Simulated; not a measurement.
# Calculations on AlH3SClF

**1. Relaxation**

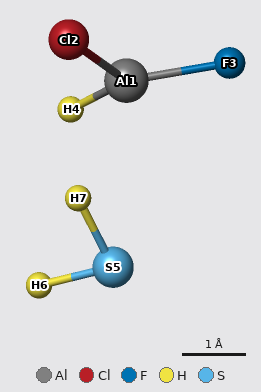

This is the input geometry for a relaxation of AlH3SClF. The picture is a ball-and-stick view, seen from a free direction.

The run was meant to prepare an end point of a later path (reaction) calculation, from a guessed geometry; whether the relaxed structure still is that end point isn't judged here.

Method: RKS PBE-D4/def2-SVP.

Input
```yaml
crystal:
  periodic: [false, false, false]
  atoms:
    - { symbol: Al, position_ang: [0.054923, 0.265761, -0.030691] }
    - { symbol: Cl, position_ang: [-0.061993, 0.342817, 2.164439] }
    - { symbol: F, position_ang: [1.53605, 0.646246, -0.707835] }
    - { symbol: H, position_ang: [-1.246641, 0.123095, -0.914066] }
    - { symbol: S, position_ang: [0.301142, -3.0689, 0.800326] }
    - { symbol: H, position_ang: [-1.039425, -3.223872, 0.606175] }
    - { symbol: H, position_ang: [0.089243, -2.209047, 1.867852] }
basis:
  gaussian: { orbitals: def2-SVP }
hamiltonian:
  xc: pbe
  dispersion: d4
relax:
  f_tol: 0.03
  max_steps: 50
```

Command:
```bash
dft run input.yaml --threads 1 --pin off --max-ram 2048MiB --backend cpu --events-out ev --progress --plain --runs-dir out
```

**What does the optimiser find from here?**

After 19 accepted moves (22 points after the start) the energy has fallen by 9.56 kcal/mol. The largest force component goes from 1 to 0.013 eV/Å. The line search rejected the trial steps at points 11, 13, 15 of the run, counted from 0. The forces were under the threshold at step 10 (counted from 0), but the run went on from there. H7 moves most after the best rigid fit: 0.76 Å. Largest moves by element: H 0.76 Å, S 0.65 Å, F 0.56 Å, Cl 0.44 Å, Al 0.34 Å. Some distances before and after: Al1–S5 3.445 → 2.576 Å, Al1–Cl2 2.200 → 2.138 Å, S5–H7 1.387 → 1.365 Å, Al1–F3 1.672 → 1.685 Å. New bonds form, among them: Al1–S5 (3.45 → 2.58 Å). The run took 50 s on 1 thread of Arm Neoverse V2, with other jobs on the host, peak memory 0.14 GiB.

The structure at the end:

```xyz
7

Al   -0.0509   -0.0429    0.0763
Cl   -0.4960    0.4156    2.1169
F     1.5546    0.2039   -0.3728
H    -1.1939    0.0473   -1.0195
S     0.1376   -2.5927    0.3935
H    -1.0810   -2.7168    0.9946
H     0.7628   -2.4383    1.5972
```

After the run, drawn alike:

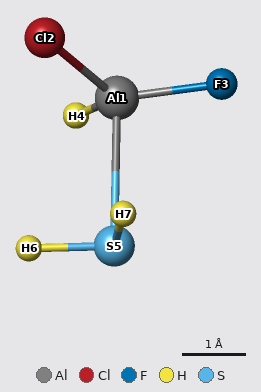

Limits of the set-up: the start holds two separate molecules, 2.6 Å apart at their closest, whose relative position is a soft coordinate.

**2. Relaxation**

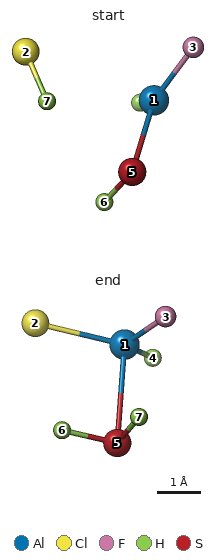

The structure of AlH3SClF before (top) and after (bottom) a relaxation, at one scale.

The picture is a ball-and-stick view, seen at a tilt.

The run was meant to prepare an end point of a later path (reaction) calculation, from a guessed geometry; whether the relaxed structure still is that end point isn't judged here.

All numbers below come from RKS PBE-D4/def2-SVP. (no spin polarisation; force threshold 0.03 eV/Å; at most 50 steps)

Describe what moved and what it gained.

Answer. H7 moves most after the best rigid fit: 2.49 Å. By element the largest moves are H 2.49 Å, Cl 1.26 Å, Al 0.85 Å, F 0.78 Å, S 0.54 Å. Near-neighbour distances that change, for instance: Cl2–H7 1.346 → 3.903 Å, Al1–Cl2 3.422 → 2.140 Å, S5–H7 2.596 → 1.366 Å, Al1–S5 2.248 → 2.585 Å. New bonds form, among them: Al1–Cl2 (3.42 → 2.14 Å), S5–H7 (2.60 → 1.37 Å). Bonds break, among them: Cl2–H7 (1.35 → 3.90 Å). Bond angles that change, for instance: F3–Al1–S5 115.0° → 92.7°, H4–Al1–S5 123.1° → 104.9°, Al1–S5–H6 92.1° → 89.1°. Over 41 accepted moves (47 points after the start) the energy falls by 22.1 kcal/mol. Largest force component: 0.78 eV/Å at the start, 0.028 eV/Å at the end. The line search rejected the trial steps at points 11, 25, 31, 34, 45, 46 of the run, counted from 0. The forces were under the threshold at step 21 (counted from 0), but the run went on from there.

Limits of the set-up: the start holds two separate molecules, 2.6 Å apart at their closest, whose relative position is a soft coordinate.

**3. Path**

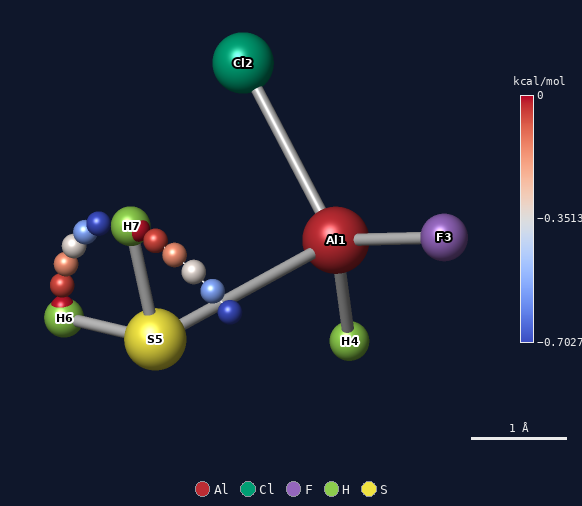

A search for the minimum-energy path of AlH3SClF by the nudged elastic band. Images are numbered from 0 (start) to 6 (end). The start is drawn whole; smaller spheres mark the moving atoms (H) in the later images, joined by lines and coloured by the energy of the image relative to the start. Style: ball-and-stick. Shown at a tilt.

Level of theory: RKS PBE-D4/def2-SVP. Settings: 5 movable images; climbing image; force threshold 0.05 eV/Å; iteration limit 60; starting path through a guess of the saddle point.

What moves, how far, and at what cost in energy?

No bond forms or breaks between the ends. No barrier shows: the energy is highest at the start, and the end lies 0.70 kcal/mol below the start. The band converged in 32 iterations. The largest component of the band force went from 68 to 0.035 eV/Å.
